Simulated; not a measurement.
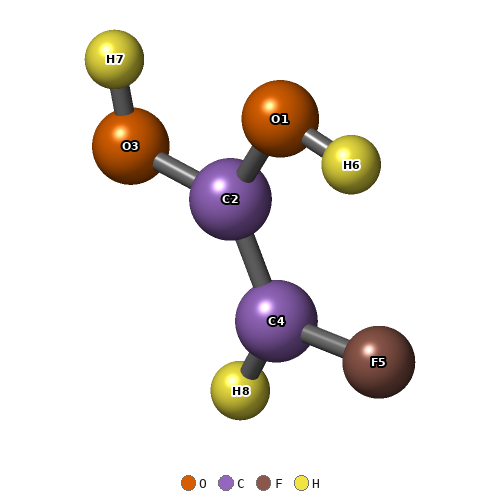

The system is C₂H₃FO₂ (SMILES OC(O)=CF) with the probe H2O; the picture shows it without the atoms that are moved over the map. The probe is moved over a plane parallel to the molecule's main plane, 1.72 Å above it. First axis: x of the probe's H atom. Second axis: y of the probe's H atom. Nothing is relaxed (molecule and probe rigid, the probe upright with H nearest the plane). The scan uses a 15 × 13 grid. All energies are given in kJ/mol relative to the lowest grid point. These are results of RKS r2SCAN0-D4/def2-SVP, not measurements.

Range: x of the probe's H atom from −3.43 to 3.43 Å; y of the probe's H atom from −2.94 to 2.94 Å.

> What landscape does the calculation give?

The lowest grid point is at x of the probe's H atom = −1.96 Å, y of the probe's H atom = −1.47 Å. The bottom of the well lies between grid points, at about x of the probe's H atom = −1.68 Å, y of the probe's H atom = −1.61 Å, about 0.83 kJ/mol lower on the interpolated surface. There are further wells near x of the probe's H atom = 2.45 Å, y of the probe's H atom = 0.49 Å (3.4 kJ/mol above the lowest at that grid point); x of the probe's H atom = −1.47 Å, y of the probe's H atom = 1.96 Å (3.8 kJ/mol above the lowest at that grid point). The highest grid point, x of the probe's H atom = −0.49 Å, y of the probe's H atom = 0.00 Å, lies 40.7 kJ/mol above the lowest. Fitted over the points near the minimum, the curvatures are about 0.15 and 0.31 eV/Å² along the soft and the stiff direction.

| y of the probe's H atom ↓, x of the probe's H atom → | −3.43 | −2.94 | −2.45 | −1.96 | −1.47 | −0.98 | −0.49 | 0.00 | 0.49 | 0.98 | 1.47 | 1.96 | 2.45 | 2.94 | 3.43 |
| --- | --- | --- | --- | --- | --- | --- | --- | --- | --- | --- | --- | --- | --- | --- | --- |
| 2.94 | 17.8 | 16.1 | 14.1 | 12.1 | 11.0 | 11.6 | 14.1 | 17.4 | 20.0 | 21.1 | 20.8 | 19.8 | 19.1 | 18.7 | 18.7 |
| 2.45 | 17.3 | 14.8 | 11.7 | 8.4 | 6.7 | 7.9 | 12.3 | 17.7 | 21.2 | 21.7 | 20.3 | 18.6 | 17.5 | 17.3 | 17.7 |
| 1.96 | 17.4 | 14.4 | 10.4 | 6.1 | 3.8 | 5.4 | 11.5 | 18.4 | 21.4 | 19.9 | 17.0 | 14.9 | 14.2 | 14.8 | 16.0 |
| 1.47 | 18.4 | 15.8 | 11.7 | 7.2 | 5.2 | 7.8 | 14.3 | 19.5 | 19.4 | 15.3 | 11.3 | 9.4 | 9.4 | 11.1 | 13.6 |
| 0.98 | 20.3 | 18.8 | 15.7 | 12.3 | 12.2 | 17.7 | 24.1 | 24.5 | 19.0 | 12.3 | 7.4 | 5.0 | 5.2 | 7.5 | 11.0 |
| 0.49 | 21.6 | 21.7 | 20.7 | 18.9 | 21.1 | 29.8 | 36.5 | 32.3 | 22.4 | 14.9 | 9.2 | 4.9 | 3.4 | 5.1 | 8.9 |
| 0.00 | 20.6 | 21.5 | 21.8 | 21.2 | 24.7 | 34.7 | 40.7 | 35.3 | 26.1 | 21.1 | 15.8 | 8.7 | 4.1 | 4.5 | 8.1 |
| −0.49 | 16.9 | 16.6 | 16.2 | 15.1 | 18.5 | 27.5 | 32.9 | 31.0 | 27.6 | 25.6 | 21.0 | 12.5 | 6.2 | 5.7 | 9.0 |
| −0.98 | 12.6 | 10.3 | 7.8 | 5.4 | 7.0 | 13.5 | 19.9 | 23.2 | 25.2 | 25.3 | 21.1 | 14.0 | 9.0 | 8.7 | 11.3 |
| −1.47 | 10.3 | 6.5 | 2.9 | 0.0 | 0.0 | 4.2 | 10.7 | 17.0 | 21.5 | 22.6 | 19.6 | 15.0 | 12.2 | 12.3 | 14.1 |
| −1.96 | 10.5 | 6.8 | 3.4 | 1.1 | 0.8 | 3.2 | 8.0 | 14.0 | 19.0 | 21.0 | 19.4 | 16.6 | 15.2 | 15.4 | 16.4 |
| −2.45 | 12.3 | 9.7 | 7.3 | 5.9 | 5.8 | 7.2 | 10.1 | 14.2 | 18.1 | 20.0 | 19.4 | 18.0 | 17.4 | 17.5 | 18.0 |
| −2.94 | 14.4 | 12.9 | 11.7 | 11.0 | 11.1 | 12.0 | 13.5 | 15.7 | 17.9 | 19.1 | 19.3 | 18.9 | 18.7 | 18.7 | 18.9 |

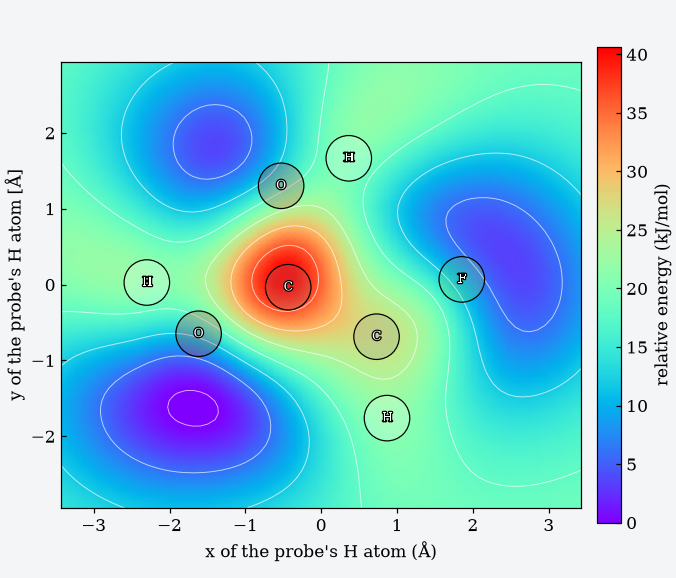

The picture shows a smooth colour map with a few white contour lines, labelled circles for the molecule's atoms, projected on the plane. Between grid points the surface is interpolated.

Each point was launched as `dft run input.yaml --threads 1 --pin off --max-ram 2560MiB --backend cpu --events-out ev --progress --plain --runs-dir out`. Time for the 195 points that were run: 45 min on 1 thread of Arm Neoverse N1, with other jobs on the host.
